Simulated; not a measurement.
# C2H3ClSi: geometry relaxation (part 2 of 2)

The same run, continued: C2H3ClSi; RKS PBE-D4/def2-SVP.

Geometry of the input (Å):
```
Cl -0.7072  -0.0395  -0.5092
Si -1.8964  -1.7070  -0.4767
C  0.2932  0.4455  0.8905
C  1.0294  -0.0987  -0.0898
H  -1.2460  0.8061  -1.3831
H  0.5051  0.8332  1.8797
H  2.0799  -0.3307  -0.2173
```

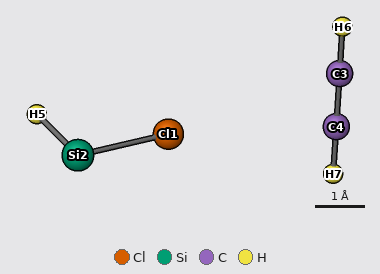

Figure 1. The geometry at step 23 of the log (ball-and-stick view, seen at a tilt; atoms are numbered from 1 in the order of the input).

### Trajectory as extended XYZ, continued
```
7
Properties=species:S:1:pos:R:3:forces:R:3 step=7 energy=-22496.31138
Cl   -0.9370    0.2850   -0.8950   -0.9616   0.0777  -0.7427
Si   -2.5279   -1.8721   -0.8489    0.1806   0.7977  -0.3106
C     0.9967    0.5292    1.2891   -0.6192   0.8648   2.1194
C     1.6535    0.0436    0.3985    1.8680  -0.9758  -1.2156
H    -2.0784    0.3773   -1.7726    0.3695  -0.8505   0.7284
H     0.5510    0.9570    2.2091    0.0729  -0.3199  -0.9409
H     2.4001   -0.4111   -0.2861   -0.9102   0.4060   0.3620
7
Properties=species:S:1:pos:R:3:forces:R:3 step=8 energy=-22496.59747
Cl   -1.0041    0.2857   -0.9394   -0.2780  -0.1820  -0.1030
Si   -2.6655   -1.8228   -0.9759    0.3545   1.0385  -0.3228
C     1.0899    0.5430    1.3722    0.8935  -0.3741  -0.5144
C     1.7667    0.0475    0.4572   -0.2077   0.4116   0.9880
H    -2.1667    0.2507   -1.7755   -0.2692  -0.8547   0.2788
H     0.5771    0.9952    2.2469    0.2883  -0.4168  -0.8808
H     2.4606   -0.3903   -0.2914   -0.7815   0.3774   0.5542
7
Properties=species:S:1:pos:R:3:forces:R:3 step=9 energy=-22497.01050
Cl   -1.0282    0.2655   -0.9435    0.3082  -0.3834   0.4394
Si   -2.7633   -1.7162   -1.1102    0.6805   1.3861  -0.2761
C     1.1569    0.5613    1.3983    0.1926   0.0538   0.2364
C     1.8259    0.0741    0.4983    0.3070  -0.0543   0.0987
H    -2.2517    0.0906   -1.7468   -1.1518  -1.0134  -0.2816
H     0.6285    0.9989    2.2469    0.0330  -0.1457  -0.3734
H     2.4900   -0.3654   -0.2490   -0.3695   0.1569   0.1565
7
Properties=species:S:1:pos:R:3:forces:R:3 step=11 energy=-22497.87827
Cl   -1.0243    0.2100   -0.9208    0.5506  -0.9478   0.9261
Si   -2.8484   -1.4933   -1.2973    1.0748  -0.6030   1.1221
C     1.2857    0.5834    1.4704   -1.0087   0.8061   1.5073
C     1.9423    0.1075    0.5836    1.1890  -0.8252  -1.4409
H    -2.5017   -0.1810   -1.7806   -1.7707   1.5327  -2.1515
H     0.6812    1.0147    2.2579    0.0366  -0.0272  -0.0493
H     2.5233   -0.3325   -0.2190   -0.0716   0.0643   0.0861
7
Properties=species:S:1:pos:R:3:forces:R:3 step=12 energy=-22498.60616
Cl   -0.9986    0.1528   -0.8703   -0.1941  -1.3167   0.5900
Si   -2.8046   -1.4818   -1.2716    1.6813   0.8405   0.7552
C     1.3066    0.5898    1.4905   -0.2226   0.2374   0.4379
C     1.9703    0.1089    0.5950    0.3779  -0.2301  -0.3551
H    -2.6493   -0.1540   -1.9050   -1.6556   0.4533  -1.4635
H     0.6936    1.0211    2.2683   -0.0013   0.0085   0.0328
H     2.5400   -0.3280   -0.2128    0.0144   0.0071   0.0027
7
Properties=species:S:1:pos:R:3:forces:R:3 step=14 energy=-22499.98665
Cl   -1.0045   -0.0372   -0.7711    0.7864  -0.0004   0.5667
Si   -2.5889   -1.3188   -1.2053   -0.1092   0.3855  -0.2984
C     1.3370    0.5983    1.5127    0.1981  -0.0941  -0.1955
C     2.0036    0.1132    0.6137   -0.1159   0.1171   0.2495
H    -2.9595   -0.1467   -2.1362   -0.8445  -0.4189  -0.3785
H     0.7136    1.0241    2.2778   -0.0937   0.1023   0.2153
H     2.5568   -0.3240   -0.1975    0.1787  -0.0915  -0.1590
7
Properties=species:S:1:pos:R:3:forces:R:3 step=15 energy=-22500.17462
Cl   -0.9590   -0.1361   -0.7152    0.1671   0.0267   0.0923
Si   -2.6257   -1.2702   -1.2704   -0.0892  -0.0951  -0.0142
C     1.3863    0.6179    1.5398    0.0207  -0.0019  -0.0582
C     2.0563    0.1330    0.6458   -0.0362   0.0227   0.0424
H    -3.1387   -0.1724   -2.2212   -0.2148   0.0334  -0.1659
H     0.7423    1.0427    2.2897   -0.0438   0.0919   0.2158
H     2.5966   -0.3061   -0.1743    0.1963  -0.0777  -0.1122
7
Properties=species:S:1:pos:R:3:forces:R:3 step=16 energy=-22500.21055
Cl   -1.0746   -0.2156   -0.7804    0.1743   0.0818   0.0736
Si   -2.7674   -1.2962   -1.3693   -0.1738  -0.0399  -0.0998
C     1.4893    0.6485    1.6038   -0.0482  -0.0124  -0.0843
C     2.1617    0.1617    0.7104   -0.0885   0.0013  -0.0081
H    -3.3056   -0.1850   -2.3198   -0.0236  -0.0500   0.0117
H     0.8451    1.0756    2.3586    0.0530   0.0270   0.0937
H     2.7095   -0.2801   -0.1091    0.1068  -0.0079   0.0130
7
Properties=species:S:1:pos:R:3:forces:R:3 step=18 energy=-22500.21982
Cl   -1.0945   -0.3183   -0.7772   -0.0127  -0.0076  -0.0064
Si   -2.8288   -1.3143   -1.4391    0.0018  -0.0059   0.0012
C     1.5009    0.6706    1.6085    0.0004   0.0039   0.0074
C     2.1647    0.1749    0.7135    0.0095  -0.0011  -0.0021
H    -3.3397   -0.1452   -2.3283    0.0008   0.0080  -0.0012
H     0.9067    1.1076    2.3993    0.0011   0.0021   0.0009
H     2.7487   -0.2664   -0.0825   -0.0009   0.0005   0.0002
7
Properties=species:S:1:pos:R:3:forces:R:3 step=19 energy=-22500.22087
Cl   -1.1231   -0.4364   -0.7656   -0.0329  -0.0238  -0.0119
Si   -2.8726   -1.3411   -1.5212    0.0224   0.0701  -0.0166
C     1.5296    0.6979    1.6264    0.0104  -0.0083  -0.0174
C     2.1765    0.1913    0.7246   -0.0106   0.0040   0.0124
H    -3.3502   -0.0876   -2.3173    0.0156  -0.0471   0.0309
H     0.9517    1.1453    2.4237    0.0042  -0.0014  -0.0057
H     2.7462   -0.2604   -0.0764   -0.0090   0.0064   0.0083
7
Properties=species:S:1:pos:R:3:forces:R:3 step=21 energy=-22500.22171
Cl   -1.1123   -0.5299   -0.7515    0.0613   0.0115   0.0337
Si   -2.8683   -1.3492   -1.5683   -0.0368  -0.0119  -0.0227
C     1.5330    0.7178    1.6343   -0.0042   0.0025  -0.0023
C     2.1465    0.1985    0.7167   -0.0118   0.0017   0.0076
H    -3.3097   -0.0411   -2.2832   -0.0183   0.0004  -0.0087
H     0.9836    1.1773    2.4450    0.0108  -0.0054  -0.0096
H     2.6853   -0.2643   -0.0988   -0.0011   0.0012   0.0019
7
Properties=species:S:1:pos:R:3:forces:R:3 step=22 energy=-22500.22059 accepted=F
Cl   -1.0802   -0.7203   -0.7175   -0.0619  -0.0441  -0.0291
Si   -2.8559   -1.3646   -1.6638    0.0496   0.2168  -0.0219
C     1.5359    0.7577    1.6475    0.0875  -0.0840  -0.1537
C     2.0817    0.2120    0.6986   -0.1134   0.1068   0.1904
H    -3.2326    0.0554   -2.2141    0.0176  -0.1717   0.0519
H     1.0478    1.2421    2.4873    0.0691  -0.0682  -0.1165
H     2.5614   -0.2734   -0.1438   -0.0486   0.0444   0.0789
7
Properties=species:S:1:pos:R:3:forces:R:3 step=23 energy=-22500.22161 accepted=F
Cl   -1.1115   -0.5311   -0.7522    0.0607   0.0116   0.0332
Si   -2.8681   -1.3494   -1.5686   -0.0366  -0.0129  -0.0222
C     1.5314    0.7189    1.6342    0.0609  -0.0510  -0.0885
C     2.1455    0.1985    0.7174    0.0021  -0.0069  -0.0132
H    -3.3099   -0.0408   -2.2822   -0.0179   0.0012  -0.0087
H     0.9846    1.1773    2.4441   -0.0406   0.0359   0.0595
H     2.6861   -0.2647   -0.0985   -0.0285   0.0220   0.0399
7
Properties=species:S:1:pos:R:3:forces:R:3 step=25 energy=-22500.22187
Cl   -1.1075   -0.5314   -0.7501    0.0391   0.0036   0.0224
Si   -2.8657   -1.3490   -1.5679   -0.0182  -0.0055  -0.0133
C     1.5307    0.7181    1.6329   -0.0016   0.0013  -0.0034
C     2.1442    0.1981    0.7158   -0.0084  -0.0008   0.0024
H    -3.3080   -0.0397   -2.2803   -0.0156   0.0016  -0.0073
H     0.9815    1.1780    2.4433    0.0061  -0.0017  -0.0035
H     2.6829   -0.2653   -0.0995   -0.0014   0.0015   0.0027
7
Properties=species:S:1:pos:R:3:forces:R:3 step=26 energy=-22500.22249
Cl   -1.0680   -0.6668   -0.7282   -0.0573  -0.0060  -0.0340
Si   -2.8456   -1.3556   -1.6338    0.0273   0.0435   0.0017
C     1.5283    0.7482    1.6407    0.0642  -0.0580  -0.1030
C     2.0939    0.2060    0.7037   -0.0570   0.0456   0.0772
H    -3.2620    0.0255   -2.2267    0.0323  -0.0379   0.0317
H     1.0227    1.2278    2.4692    0.0232  -0.0189  -0.0327
H     2.5888   -0.2763   -0.1307   -0.0328   0.0318   0.0591
7
Properties=species:S:1:pos:R:3:forces:R:3 step=27 energy=-22500.22244 accepted=F
Cl   -1.0559   -0.6557   -0.7370   -0.0482  -0.0527  -0.0178
Si   -2.8332   -1.3633   -1.6316    0.0708   0.1156   0.0105
C     1.5198    0.7491    1.6366    0.0348  -0.0262  -0.0452
C     2.0802    0.2028    0.7002   -0.0199   0.0119   0.0180
H    -3.2426    0.0273   -2.2052   -0.0237  -0.0647   0.0044
H     1.0199    1.2318    2.4651    0.0010   0.0016   0.0010
H     2.5698   -0.2830   -0.1339   -0.0149   0.0146   0.0292
7
Properties=species:S:1:pos:R:3:forces:R:3 step=29 energy=-22500.22352
Cl   -1.0461   -0.6862   -0.7425   -0.0041  -0.0103  -0.0016
Si   -2.8209   -1.3633   -1.6550    0.0049   0.0430  -0.0104
C     1.5259    0.7584    1.6441    0.0074  -0.0010  -0.0030
C     2.0635    0.2037    0.7000   -0.0124   0.0052   0.0081
H    -3.2428    0.0368   -2.1920   -0.0018  -0.0342   0.0091
H     1.0455    1.2492    2.4798    0.0064  -0.0032  -0.0066
H     2.5330   -0.2896   -0.1402   -0.0004   0.0004   0.0044
7
Properties=species:S:1:pos:R:3:forces:R:3 step=30 energy=-22500.22381
Cl   -1.0201   -0.7387   -0.7626   -0.0017  -0.0186   0.0003
Si   -2.7951   -1.3746   -1.7046   -0.0024   0.1041  -0.0202
C     1.5344    0.7793    1.6592    0.0367  -0.0360  -0.0594
C     2.0210    0.2039    0.6984   -0.0450   0.0484   0.0798
H    -3.2274    0.0580   -2.1507    0.0010  -0.0872   0.0155
H     1.0996    1.2886    2.5102    0.0249  -0.0256  -0.0448
H     2.4456   -0.3075   -0.1558   -0.0136   0.0149   0.0288
7
Properties=species:S:1:pos:R:3:forces:R:3 step=32 energy=-22500.22497
Cl   -1.0188   -0.7278   -0.7851    0.0002   0.0012  -0.0010
Si   -2.7794   -1.3807   -1.7410    0.0012  -0.0009  -0.0042
C     1.5496    0.7880    1.6714    0.0018   0.0008   0.0013
C     2.0141    0.2001    0.7090   -0.0012  -0.0009  -0.0006
H    -3.2619    0.0437   -2.1374   -0.0022  -0.0009   0.0022
H     1.1339    1.3082    2.5235    0.0023   0.0020   0.0010
H     2.4204   -0.3225   -0.1462   -0.0020  -0.0013   0.0013
7
Properties=species:S:1:pos:R:3:forces:R:3 step=33 energy=-22500.22387 accepted=F
Cl   -0.9940   -0.7234   -0.8481   -0.0083  -0.0107  -0.0066
Si   -2.7036   -1.4074   -1.8751   -0.0739   0.2330  -0.0198
C     1.5872    0.8237    1.7064    0.0796  -0.1445  -0.2215
C     1.9615    0.1863    0.7313   -0.0705   0.1387   0.2181
H    -3.3347    0.0224   -2.0568    0.0803  -0.2219   0.0229
H     1.2503    1.3876    2.5693    0.0385  -0.0571  -0.0906
H     2.2914   -0.3802   -0.1329   -0.0457   0.0625   0.0975
7
Properties=species:S:1:pos:R:3:forces:R:3 step=34 energy=-22500.22590
Cl   -1.0120   -0.7245   -0.8165   -0.0054  -0.0049  -0.0040
Si   -2.7469   -1.3953   -1.8084   -0.0027   0.0513  -0.0064
C     1.5704    0.8055    1.6897    0.0199  -0.0320  -0.0511
C     1.9920    0.1939    0.7213   -0.0142   0.0255   0.0433
H    -3.2997    0.0323   -2.1006    0.0085  -0.0460   0.0081
H     1.1920    1.3465    2.5468    0.0091  -0.0067  -0.0132
H     2.3623   -0.3496   -0.1381   -0.0151   0.0128   0.0232
7
Properties=species:S:1:pos:R:3:forces:R:3 step=36 energy=-22500.22782
Cl   -0.9962   -0.6566   -0.9053   -0.0055   0.0027  -0.0038
Si   -2.6979   -1.4144   -1.8925   -0.0323   0.0851  -0.0113
C     1.6129    0.8256    1.7260    0.0161  -0.0463  -0.0726
C     1.9631    0.1786    0.7519   -0.0050   0.0299   0.0532
H    -3.3929   -0.0256   -2.0623    0.0404  -0.0860   0.0139
H     1.2964    1.3982    2.5874    0.0077  -0.0034  -0.0077
H     2.2727   -0.3968   -0.1111   -0.0214   0.0180   0.0285
7
Properties=species:S:1:pos:R:3:forces:R:3 step=37 energy=-22500.22996
Cl   -0.9667   -0.5691   -0.9899   -0.0397  -0.0064  -0.0219
Si   -2.6646   -1.4232   -1.9083    0.0448  -0.0107   0.0125
C     1.6360    0.8297    1.7489   -0.0057  -0.0096  -0.0185
C     1.9326    0.1639    0.7702    0.0089   0.0150   0.0333
H    -3.4396   -0.0838   -2.0452   -0.0056   0.0184   0.0056
H     1.3664    1.4199    2.6150    0.0135  -0.0148  -0.0241
H     2.1940   -0.4285   -0.0966   -0.0163   0.0080   0.0131
7
Properties=species:S:1:pos:R:3:forces:R:3 step=39 energy=-22500.22280 accepted=F
Cl   -0.9784   -0.5238   -1.0194    0.1304   0.0733   0.0701
Si   -2.6343   -1.4235   -1.9415   -0.1171  -0.0725  -0.0731
C     1.6486    0.8351    1.7604    0.0066   0.0057   0.0110
C     1.9294    0.1587    0.7921    0.1931  -0.5381  -0.7798
H    -3.4724   -0.1170   -2.0257   -0.0102   0.0016   0.0011
H     1.4023    1.4290    2.6119   -0.1285   0.3227   0.4610
H     2.1629   -0.4496   -0.0836   -0.0744   0.2072   0.3098
7
Properties=species:S:1:pos:R:3:forces:R:3 step=40 energy=-22500.23064
Cl   -0.9679   -0.5480   -1.0057   -0.0064  -0.0036  -0.0066
Si   -2.6522   -1.4264   -1.9221    0.0128   0.0164   0.0026
C     1.6418    0.8317    1.7534   -0.0036  -0.0092  -0.0170
C     1.9276    0.1599    0.7761    0.0177  -0.0162  -0.0144
H    -3.4514   -0.0971   -2.0348   -0.0062  -0.0112   0.0003
H     1.3828    1.4268    2.6181    0.0035   0.0070   0.0080
H     2.1773   -0.4380   -0.0909   -0.0179   0.0169   0.0272
```

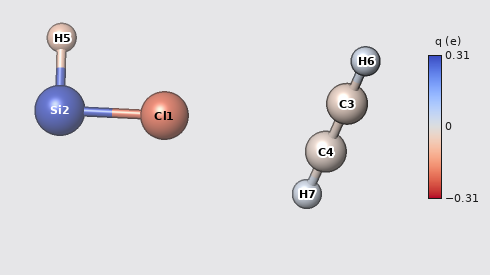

Figure 2. Mulliken charges, as the colour of each atom (ball-and-stick view, seen at a tilt; atoms are numbered from 1 in the order of the input). By element: Cl −0.21, Si +0.30, C −0.04 to −0.03 and H −0.09 to +0.03 e.

### Key numbers

| quantity | value |
| --- | --- |
| outcome | converged |
| total energy | −22500.2307 eV |
| mean-field energy | −22500.1180 eV |
| dispersion energy | −0.1127 eV |
| SCF solution under orbital rotations | stable |
| largest force (length of the vector) at the end | 0.037 eV/Å |
| dipole moment | 0.89 D |
| wall time | 35 s (CPU time 64 s) |
| peak memory | 0.18 GiB |

Hardware: 2 threads of AMD EPYC 7B13. The host was shared with other jobs. The program was a development build.
